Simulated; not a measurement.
## Vibrations at V_B-H2 in BP (F-43m)

Aim: the vibrational modes that V_B-H2 brings to BP (F-43m) at charge −1. Model: a cell of 64 host atoms with 1 B taken out and 2 H put in, relaxed beforehand.

Calculated with an electronic-structure code; plane-wave PAW DFT, LDA; finite-displacement force constants among the atoms nearest to a defect, the others at rest.

**1. The structure**

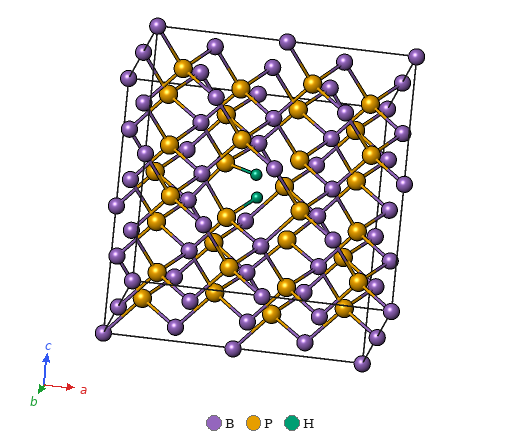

The cell as given, from a free direction (boron purple, phosphorus orange, hydrogen teal). Bonds to atoms that aren't drawn are left out. Some periodic images of atoms are drawn too.

The cell holds 65 atoms: 31 B, 32 P and 2 H. Its edges and angles: a = 8.981 Å, b = 8.981 Å, c = 8.981 Å, α = 90.0°, β = 90.0°, γ = 90.0°. It derives from BP (space group F-43m). Nearest the centre at fractional (0.500, 0.500, 0.500): H65 at 0.82 Å, H64 at 0.82 Å, P46 at 1.95 Å, P53 at 2.08 Å, P8 at 2.08 Å, P31 at 2.09 Å, B42 at 3.16 Å, B19 at 3.17 Å. The cell carries charge −1.

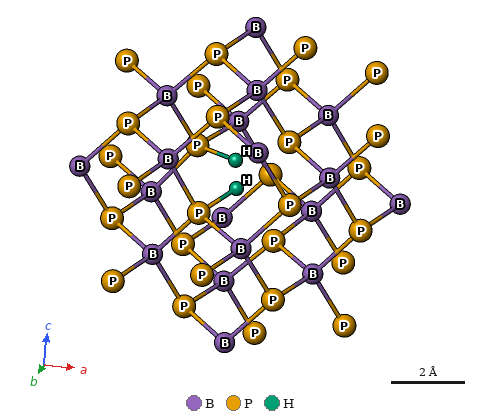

The atoms within 5 Å of the centre.

The cell's shortest repeat is 9.0 Å.

**2. Vibrational modes, charge −1**

Forces under small displacements give the force constants. A mode that lives on the defect needs only the atoms around it, at up to six displacements each.

The 6 atoms nearest to the defect's starting centre are displaced in turn, the others stay at rest.

The input, phon.qm1/input.yaml:

```yaml
crystal:
  lattice:
    - [8.98063008, 0.0, 0.0]
    - [0.0, 0.0, -8.98063008]
    - [0.0, 8.98063008, 0.0]
  atoms:
    - { symbol: B, position: [-0.00041737994, 0.00147035532, -0.00099663299] }
    - { symbol: B, position: [-0.00088514926, 0.2521559691, 0.24880296404] }
    - { symbol: B, position: [0.24970187352, -0.00018880643, 0.24910893819] }
    - { symbol: B, position: [0.24978673868, 0.25108123552, -0.0001317825] }
    - { symbol: P, position: [0.12360057805, 0.1253950151, 0.37315730892] }
    - { symbol: P, position: [0.1249839374, 0.37741400224, 0.12413429333] }
    - { symbol: P, position: [0.37502885493, 0.12348595052, 0.12194543829] }
    - { symbol: P, position: [0.36784004074, 0.36346612752, 0.36698632322] }
    - { symbol: B, position: [0.00112318492, 0.00105532258, 0.49838279122] }
    - { symbol: B, position: [-0.00149517748, 0.25163840079, 0.74886334419] }
    - { symbol: B, position: [0.24975214724, 0.00065015119, 0.74941899175] }
    - { symbol: B, position: [0.24659248342, 0.24778358369, 0.49981777693] }
    - { symbol: P, position: [0.12449992182, 0.12697228509, 0.87354449585] }
    - { symbol: P, position: [0.12405749877, 0.37631820723, 0.62411569348] }
    - { symbol: P, position: [0.37507222101, 0.12565114553, 0.6241828327] }
    - { symbol: P, position: [0.37511507162, 0.37629597578, 0.87483689333] }
    - { symbol: B, position: [0.00117121395, 0.50205684541, -0.00063172085] }
    - { symbol: B, position: [-0.000568451, 0.75055618046, 0.24994563505] }
    - { symbol: B, position: [0.25037718067, 0.50058557123, 0.24967108517] }
    - { symbol: B, position: [0.24967359595, 0.75135156629, 0.00067955377] }
    - { symbol: P, position: [0.1258975756, 0.62562786458, 0.37488098884] }
    - { symbol: P, position: [0.12384176572, 0.87570777303, 0.12477767435] }
    - { symbol: P, position: [0.37543198378, 0.62667026261, 0.12566615689] }
    - { symbol: P, position: [0.37543342035, 0.87484085378, 0.37383010493] }
    - { symbol: B, position: [-0.00087685045, 0.50120206741, 0.49927330691] }
    - { symbol: B, position: [-0.00091262115, 0.75167348028, 0.7483258558] }
    - { symbol: B, position: [0.24668268635, 0.50060227572, 0.75261364137] }
    - { symbol: B, position: [0.25025661534, 0.75094244751, 0.49990460865] }
    - { symbol: P, position: [0.12363055852, 0.62729549405, 0.87503306439] }
    - { symbol: P, position: [0.12488609725, 0.87642982474, 0.62309530171] }
    - { symbol: P, position: [0.36765983041, 0.63378759448, 0.63704428757] }
    - { symbol: P, position: [0.37496540515, 0.8785819956, 0.87705364578] }
    - { symbol: B, position: [0.50074993586, 0.00286229223, -0.00238157864] }
    - { symbol: B, position: [0.49861026415, 0.24664016344, 0.2455440575] }
    - { symbol: B, position: [0.74993216642, 0.00038819355, 0.24939332844] }
    - { symbol: B, position: [0.74949622077, 0.2518589571, -0.00045598442] }
    - { symbol: P, position: [0.62463038295, 0.1257470239, 0.37420986934] }
    - { symbol: P, position: [0.62432901565, 0.37593978039, 0.12509088418] }
    - { symbol: P, position: [0.87424261591, 0.12632683901, 0.12430263761] }
    - { symbol: P, position: [0.87345746252, 0.37605332531, 0.37436567833] }
    - { symbol: B, position: [0.49966879951, 0.00054614416, 0.49909862077] }
    - { symbol: B, position: [0.50018317338, 0.25175836141, 0.74872501975] }
    - { symbol: B, position: [0.74950801396, 0.00091835286, 0.74860407568] }
    - { symbol: B, position: [0.75055038522, 0.24991640003, 0.50059001352] }
    - { symbol: P, position: [0.62480410605, 0.12762988271, 0.87283023656] }
    - { symbol: P, position: [0.62670949595, 0.37521288432, 0.6251507825] }
    - { symbol: P, position: [0.87544738549, 0.12500051952, 0.62314579583] }
    - { symbol: P, position: [0.87538649281, 0.3773364404, 0.87543324861] }
    - { symbol: B, position: [0.49967607601, 0.50138384869, -3.781551e-05] }
    - { symbol: B, position: [0.50176151221, 0.75367897052, 0.24680651956] }
    - { symbol: B, position: [0.75075764838, 0.50194776925, 0.24788976897] }
    - { symbol: B, position: [0.74991415306, 0.75104559559, 8.138763e-05] }
    - { symbol: P, position: [0.63181813129, 0.63443413738, 0.36591658809] }
    - { symbol: P, position: [0.62359363404, 0.87782628985, 0.1226493886] }
    - { symbol: P, position: [0.87548607572, 0.62443443944, 0.12410956602] }
    - { symbol: P, position: [0.8754083829, 0.87632169815, 0.37604635796] }
    - { symbol: B, position: [0.49856882018, 0.75501487252, 0.75389062702] }
    - { symbol: B, position: [0.75049577214, 0.49990469411, 0.75047604809] }
    - { symbol: B, position: [0.75064955876, 0.75250413772, 0.49847072413] }
    - { symbol: P, position: [0.62458305874, 0.62624935417, 0.8747000531] }
    - { symbol: P, position: [0.62428820305, 0.87540832441, 0.62451772813] }
    - { symbol: P, position: [0.87344521141, 0.62610358125, 0.62439864137] }
    - { symbol: P, position: [0.87421915458, 0.87615678869, 0.87416823267] }
    - { symbol: H, position: [0.48137369075, 0.41630895782, 0.46900425603] }
    - { symbol: H, position: [0.48076253031, 0.53304810071, 0.58261289004] }
  host:
    repeats: [2, 2, 2]
    atoms:
      - { symbol: B, position: [0.0, 0.0, 0.0] }
      - { symbol: B, position: [0.0, 0.5, 0.5] }
      # ... 6 more atoms of the perfect host
total_charge: -1
basis:
  ecutwfc: 420
  xc_grid: 2
hamiltonian:
  xc: lda
kpoints:
  mp_grid: { grid: [1, 1, 1] }
scf:
  occupations: { method: fermi_dirac, width: 0.01 }
  max_iter: 60
output: {}
checkpoint:
  read: "../qm1.relax_smeared.run"
  write: "../phon.qm1.run"
  compress: false
  write_wavefunctions: false
  write_every: 100000
phonons:
  supercell: [1, 1, 1]
  displaced_sites: [7, 30, 45, 52, 63, 64]
```

Run with:

```
dft run input.yaml --threads 4 --pin off --max-ram 7536MiB --backend cpu --events-out ev --progress --plain --runs-dir out
```

Numbers of over 12 decimals in the logs are rounded to 6 here.

The program printed:

```text
[... repeated set-up lines and file paths are left out, and long positions are rounded to six places ...]
Engine: dft, aarch64-unknown-linux-gnu
Pseudopotentials: kind: paw
Pseudopotential: B, paw, valence charge 3, recommended cutoff 420 eV (normal), B.paw
Pseudopotential: P, paw, valence charge 5, recommended cutoff 420 eV (normal), P.paw
Pseudopotential: H, paw, valence charge 1, recommended cutoff 420 eV (normal), H.paw
Functional definition: SPW92
  exchange = slater_x
  correlation = pw_c
Crystal: 65 atoms, lattice volume = 724.303 Å³
Basis set: ecut = 420 eV, 14147 PW (Γ), exchange–correlation on 128×128×128 points (8 copies of the dense FFT grid, shifted against one another)
Bands: 193, of which v1, the nominal top of the filled ones, is band 128 counted from 1 (127 counted from 0)
Symmetry: 1 space group operations
k-points: 1
Non-local potential: B, projectors of the file, l = 0: 2, l = 1: 2, l = 2: 1
Non-local potential: P, projectors of the file, l = 0: 2, l = 1: 2, l = 2: 2
Non-local potential: H, projectors of the file, l = 0: 2, l = 1: 1
PAW form: soft (Blöchl's): semilocal exchange-correlation on the pseudo side does not see the compensation charge
PAW frozen core: B, regenerated for the run's functional, and the local potential with it (the file was generated under x = pbe(κ = 0.804, μ = 0.219515), c = pbe(β = 0.066725))
PAW frozen core: P, regenerated for the run's functional, and the local potential with it (the file was generated under x = pbe(κ = 0.804, μ = 0.219515), c = pbe(β = 0.066725))
PAW one-centre angular grid: B, 110 points (default); XC on 64 Gauss nodes
PAW one-centre angular grid: P, 110 points (default); XC on 64 Gauss nodes
PAW one-centre angular grid: H, 110 points (default); XC on 64 Gauss nodes
Initial density: read from a saved state, or passed on in memory by an earlier SCF of this step, an earlier step, the calling program or the single point that the run made first
Initial wavefunctions: those read from a saved state, or passed on in memory by an earlier step or the calling program
Functional: x = slater, c = lda
iter 1 solved again at ethr=4.86e-12 eV; its pass at ethr=3.10e-3 eV (dr2=1.24e-8 eV) is discarded
SCF iter   1: F=—  HF=-27913.855032 eV  |F-HF|=—  |Δ(HF+E_count)|=         —  Δρ=1.15e-6  dr2=1.24e-8  ethr=4.86e-12  ⟨swp⟩=4.0  Hψ=549  notcnv=0
preconditioner: auto → Resta (q_TF=auto, 2.294 Å⁻¹)  ε∞=5.1  [insulator: Δε(μ)=0.654 eV  Ē_g=10.852 eV  σ=0.010 eV  W_gap=1.00  n_scr=146 (ndim 8)  ℏωp=22.1 eV  f_vac=0.000  D(μ)=0.00/eV (n_scr^D=0)  ε∞_Penn≈5.1]
SCF iter   2: F=—  HF=-27913.855032 eV  |F-HF|=—  |Δ(HF+E_count)|=   1.05e-9  Δρ=6.32e-7  dr2=2.61e-9  ethr=4.84e-12  ⟨swp⟩=2.0  Hψ=198  notcnv=0
SCF iter   3: F=—  HF=-27913.855032 eV  |F-HF|=—  |Δ(HF+E_count)|=  1.24e-10  Δρ=1.73e-7  dr2=2.64e-10  ethr=1.02e-12  ⟨swp⟩=2.0  Hψ=194  notcnv=0
SCF iter   4: F=-27913.855032 eV  HF=-27913.855032 eV  |F-HF|=3.64e-12  |Δ(HF+E_count)|=  1.46e-11  Δρ=2.74e-8  dr2=8.99e-12  ethr=1.00e-12  ⟨swp⟩=5.0  Hψ=555  notcnv=0
SCF 1 converged in 4 iterations: F = -27913.855032 eV  dr2 = 8.99e-12
[...]
SCF 2 converged in 7 iterations: F = -27913.854965 eV  dr2 = 3.31e-12
[...]
SCF 3 converged in 4 iterations: F = -27913.854930 eV  dr2 = 3.09e-13
[...]
SCF 4 converged in 7 iterations: F = -27913.854963 eV  dr2 = 1.57e-12
[...]
SCF 5 converged in 4 iterations: F = -27913.854966 eV  dr2 = 2.72e-13
[...]
SCF 6 converged in 7 iterations: F = -27913.854963 eV  dr2 = 2.73e-12
[...]
SCF 7 converged in 3 iterations: F = -27913.854935 eV  dr2 = 5.00e-12
[...]
SCF 8 converged in 7 iterations: F = -27913.854965 eV  dr2 = 3.62e-12
[...]
SCF 9 converged in 4 iterations: F = -27913.854931 eV  dr2 = 2.90e-13
[...]
SCF 10 converged in 7 iterations: F = -27913.854965 eV  dr2 = 2.90e-12
[...]
SCF 11 converged in 3 iterations: F = -27913.854934 eV  dr2 = 5.27e-12
[...]
SCF 12 converged in 7 iterations: F = -27913.854961 eV  dr2 = 1.52e-12
[...]
SCF 13 converged in 4 iterations: F = -27913.854969 eV  dr2 = 2.54e-13
[...]
SCF 14 converged in 7 iterations: F = -27913.855006 eV  dr2 = 1.23e-12
[...]
SCF 33 converged in 4 iterations: F = -27913.854993 eV  dr2 = 4.79e-13
[...]
SCF 34 converged in 7 iterations: F = -27913.854974 eV  dr2 = 2.73e-12
[...]
SCF 35 converged in 4 iterations: F = -27913.854984 eV  dr2 = 3.03e-13
[...]
SCF 36 converged in 7 iterations: F = -27913.854968 eV  dr2 = 2.93e-12
[...]
SCF 37 converged in 4 iterations: F = -27913.854989 eV  dr2 = 3.06e-13
SCF converged after 4 iterations
Free energy (F): -27913.855032 eV
Harris-Foulkes:  -27913.855032 eV  (|F-HF|=3.64e-12)
Internal energy: -27913.855032 eV  (E = F + TS)
E sigma→0 (E₀):  -27913.855032 eV
Fermi energy:    10.305800 eV
--- Per-component energies (eV) ---
  E_band       = 742.315979
  E_kinetic    = 3986.962938
  E_local      = -2243.534668  (includes V_loc(G=0)·N_el)
  E_nonlocal   = 1500.109347
  E_hartree    = 556.672060
  E_xc         = -3040.483879
  E_vxc        = -3245.895510  (∫ρ·V_xc dr)
  E_paw        = -19539.150711  (= ΣΔE_a)
  E_vpaw       = -368.667919  (= ΣTr[D̂ρ^β])
  E_aug_tail   = -0.002326  (compensation charges beyond the density's cutoff)
  E_ewald      = -9139.603904
  E_core_change = 5.176111  (= ΣΔE_core)
  E_smearing   = -0.000000  (= −TS)
  E_closure    = 0.000000  (closes the sum)
  E_deformation_potential = -16.663039  (in the stress; not in F)
  Σ components = -27913.855032   (vs F -27913.855032, Δ=0.00e0)
--- Forces (eV/Å), atoms counted from 1 ---
  atom   1  B      0.00113631    -0.00017771     0.00007402
  atom   2  B     -0.00025733    -0.00078086     0.00058815
  [... 5 atoms left out ...]
  atom   8  P      0.00686554     0.00606918    -0.00159403
  [... 10 atoms left out ...]
  atom  19  B     -0.00134373    -0.00112170    -0.00030829
  [... 8 atoms left out ...]
  atom  28  B      0.00039164    -0.00084989    -0.00056236
  [... 2 atoms left out ...]
  atom  31  P      0.00713136    -0.00046074     0.00543750
  [... 10 atoms left out ...]
  atom  42  B      0.00658105     0.00693172     0.00642792
  [... 1 atom left out ...]
  atom  44  B      0.00169227     0.00036085     0.00140716
  [... 1 atom left out ...]
  atom  46  P     -0.00489604    -0.00322368    -0.00153311
  [... 6 atoms left out ...]
  atom  53  P     -0.00461647    -0.00208205    -0.00415047
  [... 10 atoms left out ...]
  atom  64  H     -0.00201606    -0.00227262     0.00321681
  atom  65  H     -0.00160999     0.00377227    -0.00089112
  max |Σ_I F_I| component: 1.09e-6 eV/Å
--- Band table (eV) ---
  k-point 0: bands = ["-6.2812", "-4.8460", "-4.8012", "-4.7942", [... 185 left out ...] "16.0510", "16.0924", "16.1196", "16.1420"]
--- Phonons: 36 displaced members + reference (amplitude 0.0025 Å, Σ member SCF iterations 185) ---
  symmetry images taken by strict's conditions (phonons.symmetry_images: auto; settled by no image being taken that strict refuses)
  force constants formed among 6 of 65 sites (P 7, P 30, P 45, P 52, H 63, H 64); the other 59 at rest. The modes move the named sites alone.
  the frequencies, the zero-point energy and the sums are of the block with the acoustic sum rule laid on its rows. Row sums over every site: 1.3e-4 eV/Å² at the most
  transpose residual: 8.1e-5 eV/Å²
  largest component of a force at the reference: 7.1e-3 eV/Å on a named site, 8.3e-3 eV/Å on a site at rest
  frequencies among the named sites at Γ of the cell (cm⁻¹): 198.93 223.01 281.65 352.70 370.23 417.09 423.59 430.58 435.62 441.91 446.47 450.05 537.95 749.70 804.71 966.74 1865.99 2092.03
  unstable modes among the named sites: 0
  frequencies as built, with no sum rule (cm⁻¹): 198.90 223.01 281.65 352.70 370.22 417.09 423.59 430.58 435.62 441.91 446.47 450.05 537.95 749.69 804.71 966.74 1865.99 2092.02
  zero-point energy: 0.712225 eV/cell   skipped modes (ω ≤ 0): 0
  not written: the harmonic force-constant file, the file of eigenvectors (these modes' are written with the force constants), the density of states and the dispersion, which are of every site
```

It took 82 s on 4 threads of Arm Neoverse V1, shared host; peak memory 0.73 GiB; 5.1 min of CPU time.

Reading the cycles: dr2 is the Hartree energy of the density residual (eV), the measure of convergence; HF is the Harris–Foulkes estimate of the energy, which meets the free energy F at convergence.

Frequencies (cm⁻¹): 199, 223, 282, 353, 370, 417, 424, 431, 436, 442, 446, 450, 538, 750, 805, 967, 1866, 2092.

The highest modes, neighbours within 0.3 cm⁻¹ together, with the atoms that hold the largest share of the mass-weighted motion:

| mode (cm⁻¹) | modes | mostly on | share |
| --- | --- | --- | --- |
| 2092 | 1 | 2 H atoms | 0.97 |
| 1866 | 1 | 2 H atoms | 0.96 |
| 967 | 1 | 2 H atoms | 0.96 |
| 805 | 1 | 2 H atoms | 0.96 |
| 750 | 1 | 2 H atoms | 0.93 |
| 538 | 1 | 3 P atoms | 0.63 |
| 450 | 1 | 3 P atoms | 0.96 |
| 446 | 1 | 3 P atoms | 0.94 |
| 442 | 1 | 3 P atoms | 0.97 |
| 436 | 1 | P53 | 0.94 |
| 431 | 1 | 3 P atoms | 0.97 |
| 424 | 1 | 3 P atoms | 0.99 |

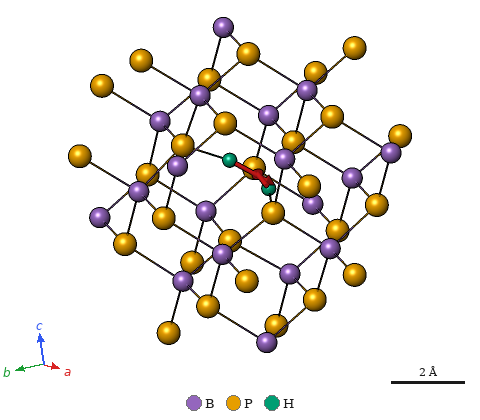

Displacements in the mode at 2092 cm⁻¹; arrows are exaggerated.

**3. Outcome**

```json
{
  "atoms displaced": "6",
  "highest modes": "2092, 1866, 967, 805 cm⁻¹",
  "highest mode lies on": "2 H atoms, share 0.97"
}
```

**Reading.** The highest mode among the displaced atoms lies at 2092 cm⁻¹, with a share of 0.97 on 2 H atoms. More than 3 % above the host's highest zone-centre mode (835 cm⁻¹, from a linear-response run of the host's unit cell, which may be at another functional or a lower cutoff, so it is good to some per cent) lie 2092 cm⁻¹ (2 H atoms), 1866 cm⁻¹ (2 H atoms), 967 cm⁻¹ (2 H atoms). A mode above the host's spectrum can't spread into the crystal, and holding atoms can only lower the highest mode, so that one is local unless the host has higher modes off the zone centre. In the relaxed cell the nearest neighbours of H65 are P31 at 1.45 Å, H64 at 1.46 Å and P46 at 1.97 Å. The highest mode is shared by several hydrogen atoms, so no shift for one replaced atom is given for it. Limits: harmonic modes at zero temperature, the far atoms held, one cell of 65 atoms sampled at the zone centre, and LDA's own bond lengths, which move frequencies by a few per cent.

[Logs are printed without paths, hosts, clocks, repeated set-up lines and the standing remarks that a program may print on its own settings, such as how far it seeks lower states.]

[Hosts, paths, dates, database ids (printed as entryN), source tags and the programs' standing remarks are cut or masked in the printed files.]

[For some hosts the program warned that the k-mesh of the response run may be too coarse for force constants and the static dielectric constant; such warnings are not shown here.]
